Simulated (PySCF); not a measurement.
**C$_{2}$H$_{6}$F$_{2}$OSi$_{3}$ (SMILES C=C(F)[Si]1(F)[SiH2]O[SiH2]1): density, localisation and related maps**

Input

```
{"job": {"kind": "uv", "xc": "B3LYP", "basis": "def2-SVPD", "nstates": 8, "ntriplets": 3}, "charge": 0, "multiplicity": 1}
C      2.913377    -0.557682     0.318049
C      1.610317    -0.781014     0.289646
F      1.159010    -2.036259     0.571267
Si     0.221609     0.447434    -0.099813
F      1.094780     1.808295    -0.375789
Si    -1.725614     0.650487     1.195402
O     -2.504313     0.258434    -0.221326
Si    -1.556766    -0.021239    -1.559198
H      3.287535     0.423767     0.099576
H      3.626772    -1.329602     0.554596
H     -2.236489     1.959120     1.594958
H     -2.083014    -0.375744     2.169262
H     -1.980769     0.943376    -2.570640
H     -1.827114    -1.389845    -1.988156
```

Launched as:

```sh
OMP_NUM_THREADS=1 python probes_run.py task.json out
```

Geometry: GFN2-xTB.

Computed with PySCF, B3LYP/def2-SVPD, SCF density, gas phase.

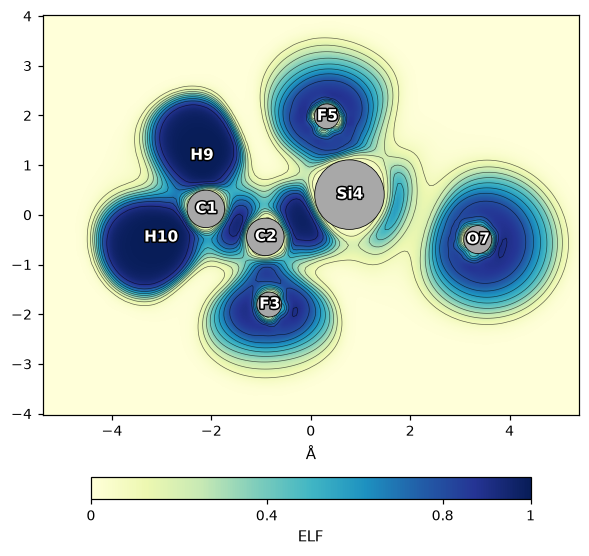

Figure 1. ELF on the plane of atoms C2, C1 and H9. Grey discs cover the atomic cores.

Describe what can be read from this map.

- The plane passes through C, F, Si, O and H nuclei.
- C–C (1.32 Å): the ELF peaks at about 0.95 between the atoms; a multiple bond.
- C–F (1.36 Å): the ELF peaks at about 0.85 between the atoms, as expected for a polar covalent bond.
- Si–F (1.64 Å): the ELF peaks at about 0.85 in the valence shell of F, 0.6 Å from its nucleus, and is about 0.50 at the midpoint.
- C–Si (1.89 Å): the ELF peaks at about 1 between the atoms; localised, covalent bonding.
- C–H (1.07 Å): the ELF climbs to about 1 towards the hydrogen, as it does in any bond to H; an ordinary covalent bond to hydrogen.
- The ELF also peaks beside F3, O7 and F5, away from the bonds: lone-pair regions.

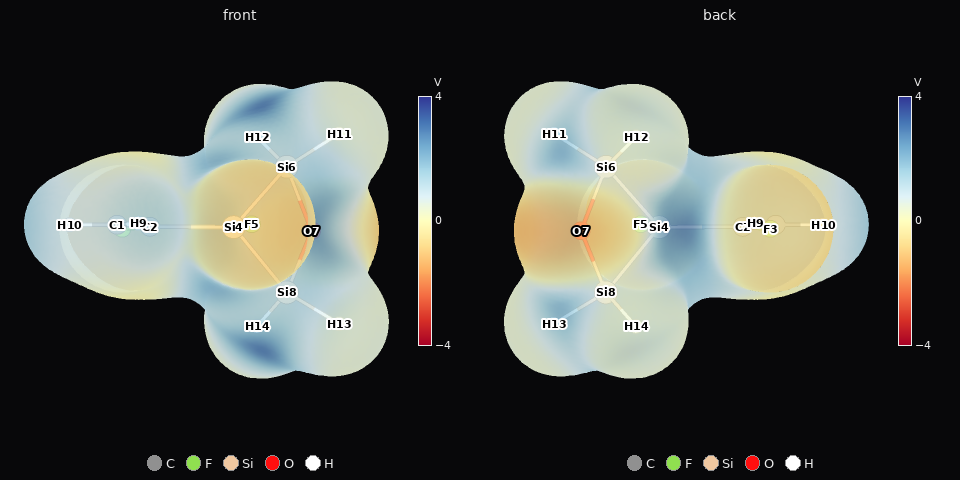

Figure 2. The electrostatic potential painted on the density surface at 0.004 e/bohr³, seen from the front and from behind; the colour scale runs from red (negative) to blue (positive).

Describe the electrostatic potential map.

The most negative region (about −1.3 V) lies over O7, the most positive (about +3.0 V) over Si4, Si6 and Si8. O7 is a likely acceptor of a hydrogen bond.

What dipole moment does the calculation give?

Its dipole moment is 0.87 D.

Time and hardware: the TDDFT B3LYP/def2-SVPD run behind this (14 atoms in its input) took 64 s of wall time on one thread of Arm Neoverse V1, with a peak memory of 0.94 GiB. The host was shared, so the time is rough.
